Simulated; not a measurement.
A series of calculations on CH₇BFN

### Relaxation

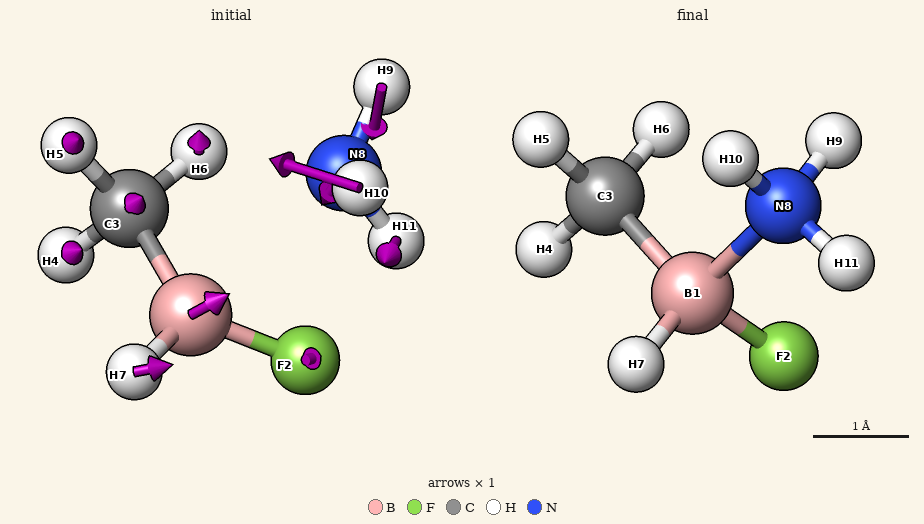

The structure of CH₇BFN before (left) and after (right) a relaxation, at one scale. The purple arrows give the displacements, at their true length.

The picture is a ball-and-stick view, seen from a free direction.

The run was meant to prepare an end point of a later path (reaction) calculation, from a guessed geometry; whether the relaxed structure still is that end point isn't judged here.

All numbers below come from RKS PBE0-D4/def2-SVP.

The input:
```yaml
crystal:
  periodic: [false, false, false]
  atoms:
    - { symbol: B, position_ang: [0.087715, -0.28673, -0.121542] }
    - { symbol: F, position_ang: [-0.021914, -0.499351, 1.190431] }
    - { symbol: C, position_ang: [1.495401, -0.277852, -0.797572] }
    - { symbol: H, position_ang: [1.678257, -1.290244, -1.208365] }
    - { symbol: H, position_ang: [1.522606, 0.417551, -1.651514] }
    - { symbol: H, position_ang: [2.316538, -0.044997, -0.103149] }
    - { symbol: H, position_ang: [-0.957198, -0.273492, -0.740456] }
    - { symbol: "N", position_ang: [-0.039482, 2.276133, 0.836679] }
    - { symbol: H, position_ang: [0.763423, 2.851166, 1.087928] }
    - { symbol: H, position_ang: [-0.858155, 2.881946, 0.843742] }
    - { symbol: H, position_ang: [-0.16559, 1.58427, 1.600918] }
basis:
  gaussian: { orbitals: def2-SVP }
hamiltonian:
  xc: pbe0
  dispersion: d4
relax:
  f_tol: 0.03
  max_steps: 50
```

Launched with:
```bash
dft run input.yaml --threads 2 --pin off --max-ram 3072MiB --backend cpu --events-out ev --progress --plain --runs-dir out
```

Describe what moved and what it gained.

Over 12 accepted moves (14 points after the start) the energy falls by 18.3 kcal/mol. The largest force component goes from 0.79 to 0.024 eV/Å. The line search rejected the trial steps at points 5, 10 of the run, counted from 0. The largest move after the best rigid fit is that of H10, 1.23 Å. Largest moves by element: H 1.23 Å, N 0.58 Å, B 0.53 Å, C 0.33 Å, F 0.30 Å. Near-neighbour distances that change, for instance: B1–N8 2.739 → 1.670 Å, B1–F2 1.334 → 1.400 Å, B1–C3 1.562 → 1.603 Å, B1–H7 1.215 → 1.233 Å. New bonds form, among them: B1–N8 (2.74 → 1.67 Å). Among the angles between lasting bonds that change: C3–B1–H7 123.7° → 115.8°, F2–B1–C3 120.1° → 114.3°, F2–B1–H7 115.6° → 113.1°. Cost: 33 s on 2 threads of Arm Neoverse V1 (shared host), peak memory 0.17 GiB.

### Relaxation

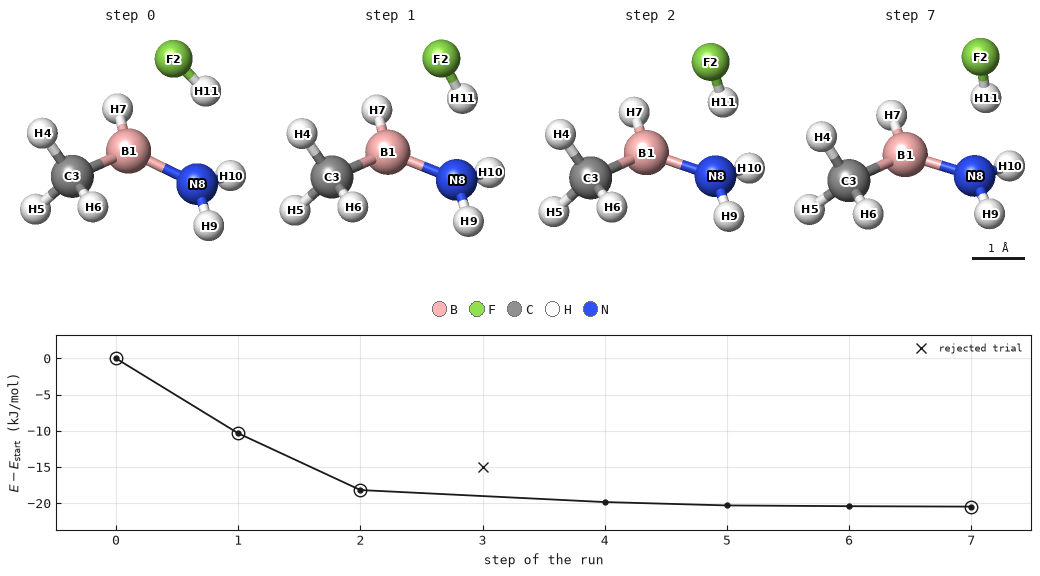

Frames of a relaxation of CH7BFN, marked on the history of the run. The picture is a ball-and-stick view, seen at a tilt.

The run was meant to prepare an end point of a later path (reaction) calculation, from a guessed geometry; whether the relaxed structure still is that end point isn't judged here.

These are results of RKS PBE0-D4/def2-SVP, not measurements. Set-up: no spin polarisation; force threshold 0.03 eV/Å; at most 50 steps.

**What happens along the run?**

Over 6 accepted moves (7 points after the start) the energy falls by 20.5 kJ/mol. The largest force component goes from 2.1 to 0.027 eV/Å. The line search rejected the trial step at point 3 of the run, counted from 0. F2 moves most after the best rigid fit: 0.53 Å. By element the largest moves are F 0.53 Å, H 0.29 Å, N 0.20 Å, C 0.11 Å, B 0.10 Å. Some distances before and after: B1–N8 1.479 → 1.412 Å, F2–H11 0.925 → 0.938 Å, B1–H7 1.206 → 1.210 Å. The run took 18 s on 2 threads of Arm Neoverse V1, on a shared host, peak memory 0.17 GiB. From step 0 to 1: H11 moves most (0.20 Å), energy −10.3 kJ/mol. From step 1 to 2: F2 moves most (0.19 Å), energy −7.83 kJ/mol. From step 2 to 7: F2 moves most (0.22 Å), energy −2.29 kJ/mol.

```tsv
step	E − E(0), kJ/mol	largest force component, eV/Å	note
0	0.00	2.1467	
1	-10.33	1.9762	
2	-18.17	0.7330	
3	-15.00	0.8260	rejected
4	-19.83	0.1672	
5	-20.29	0.0593	
6	-20.40	0.0266	
7	-20.46	0.0268
```

Limits of the set-up: the start holds two separate molecules, 2.2 Å apart at their closest, whose relative position is a soft coordinate.

### Path

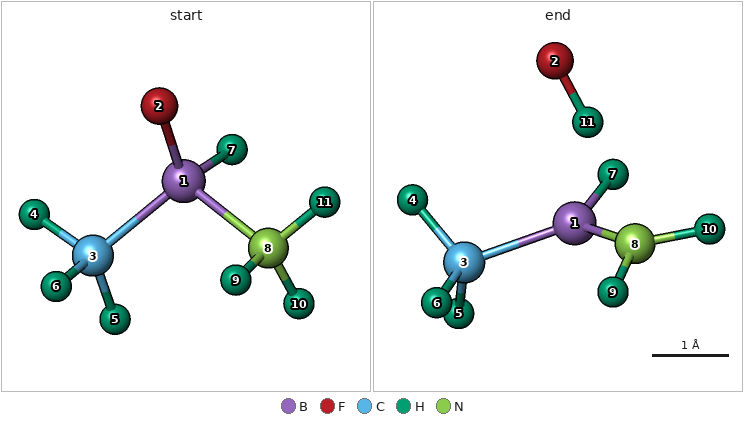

The two relaxed end points of a path for CH₇BFN. The picture is a ball-and-stick view, seen at a tilt.

Method: RKS PBE0-D4/def2-SVP.

Run with 9 movable images; climbing image; force threshold 0.05 eV/Å; iteration limit 60.

Start:
```xyz
11

B     0.0858    0.1355    0.1980
F     0.1956   -0.5990    1.3846
C     1.3662    0.0347   -0.7612
H     1.4521   -0.9894   -1.1595
H     1.3156    0.7042   -1.6378
H     2.3144    0.2434   -0.2309
H    -1.0096    0.0041   -0.3523
N     0.0339    1.7018    0.7736
H     0.9139    1.9368    1.2370
H    -0.1291    2.3765    0.0263
H    -0.7172    1.7899    1.4593
```

End:
```xyz
11

B     0.1207    0.7546   -0.4156
F    -0.3018   -0.3314    2.2277
C     1.4423    0.0431   -0.8572
H     1.3562   -1.0478   -0.7227
H     1.5871    0.1996   -1.9411
H     2.3492    0.3892   -0.3364
H    -0.9566    0.4360   -0.8662
N     0.1191    1.8090    0.5242
H     0.9788    2.2328    0.8575
H    -0.7018    2.3772    0.6986
H    -0.1717    0.4760    1.7683
```

> What barrier does the band find between them, and by what path?

Forward barrier 122.9 kJ/mol, backward barrier 39.3 kJ/mol, with image 7 at the top; the reaction energy is +83.7 kJ/mol. Breaking: B1–F2 (1.40 → 1.82 at the top → 2.89 Å), N8–H11 (1.02 → 1.38 at the top → 1.85 Å). Forming: F2–H11 (2.56 → 1.08 at the top → 0.94 Å). The band is converged. At the top, the vibrational analysis gives one imaginary mode (650i cm⁻¹), as a transition state must have.

Energies of the converged images:

| image | path (Å) | E (kJ/mol) |
| --- | --- | --- |
| 0 | 0.00 | 0.0 |
| 1 | 0.37 | 0.9 |
| 2 | 0.73 | 2.9 |
| 3 | 1.10 | 5.1 |
| 4 | 1.47 | 6.6 |
| 5 | 1.84 | 18.3 |
| 6 | 2.20 | 71.9 |
| 7 | 2.57 | 122.9 |
| 8 | 3.02 | 97.7 |
| 9 | 3.47 | 85.2 |
| 10 | 3.91 | 83.7 |

The geometry at the top of the path:

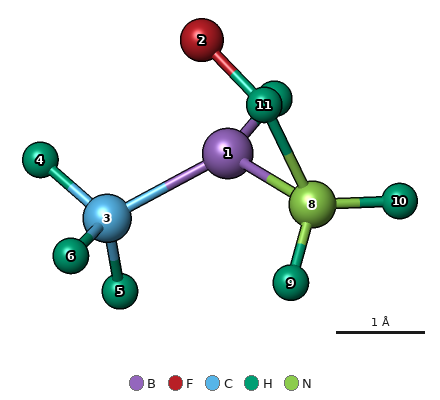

Cost: 5.3 min on 2 threads of Arm Neoverse V1, on a shared host, peak memory 0.18 GiB.
